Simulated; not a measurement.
System: 1 ML Ni on Pt(001), 1 substrate layers, relaxed.

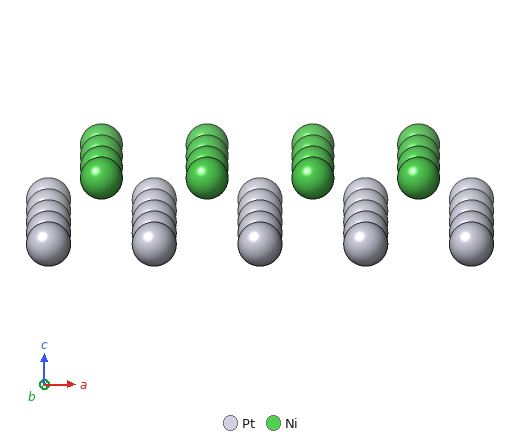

The structure (platinum light grey, nickel green). 4×2×1 cells are drawn. Some periodic images of atoms are drawn too.

The cell holds 4 atoms: 2 Pt and 2 Ni. Cell: a = 2.773 Å, b = 5.546 Å, c = 15.747 Å, α = 90.0°, β = 90.0°, γ = 90.0°. Relaxed from a cell built as: pseudomorphic film on a typed substrate lattice, hard-sphere layer spacings, unrelaxed, 14 A of vacuum. Vacuum lies along c.

```
Pt Ni
1.0
     2.77313    0.00000    0.00000
     0.00000    5.54626    0.00000
     0.00000    0.00000   15.74749
Pt Ni
2 2
Direct
  0.00000 0.00000 0.44937
  0.00000 0.50000 0.44937
  0.50000 0.25000 0.55063
  0.50000 0.75000 0.55063
```

Computed with an electronic-structure code: PBE; plane-wave spin-polarised DFT, collinear, PAW, self-consistent single point; PAW set soft_1. Settings: cutoff 420 eV, 16×8×1 k-mesh, Fermi-Dirac occupations, smearing width 0.1 eV, initial order antiferro q=(0,1/2,0) +-, supercell matrix ([1, 0, 0], [0, 2, 0], [0, 0, 1]), start orbitals atoms, PAW set soft 1, starting moments 0 0 1 -1 μB. Functional: PBE.

In doubt: warnings of the run leave room for a lower electronic state, so energies may not be the lowest and differences between runs may mislead.

What does the calculation give for the site moment?

Opposed moments of equal size cancel, so the cell has no net moment. Symmetry leaves 2 kinds of site among the 4 atoms, and equivalent atoms carry values of equal size. Of the site moment by atom, the largest in size is 0.689 μB, on Ni3.

Site moment by atom:

```
atom  site moment (μB)
 Pt1             0.000
 Pt2             0.000
 Ni3             0.689
 Ni4            -0.689
```

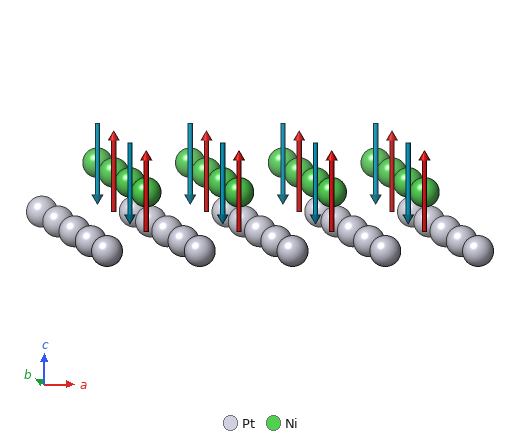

Site moment as arrows, the longest 0.689 μB. Up and down stand for the sign. Arrows give size and sign along the axis of quantisation, drawn up and down the page. The two directions have two colours. 4×2×1 cells are drawn.

[Logs and program files are shortened in this print: banners, set-up blocks, solver, clock and traceback lines can be left out without a mark of their own.]

Run time: 2.2 min on 4 threads of Arm Neoverse V1, shared host (SCF, PBE, spin-polarised, NiPt, 4 atoms, k-mesh 16×8×1, cutoff 420 eV).

[Logs are printed without paths, hosts, clocks, repeated set-up lines and the standing remarks that a program may print on its own settings, such as how far it seeks lower states.]

[Hosts, paths, dates, database ids (printed as entryN), source tags and the programs' standing remarks are cut or masked in the printed files.]

[Where a cell is said to come from a database of computed structures, the database is the Materials Project.]
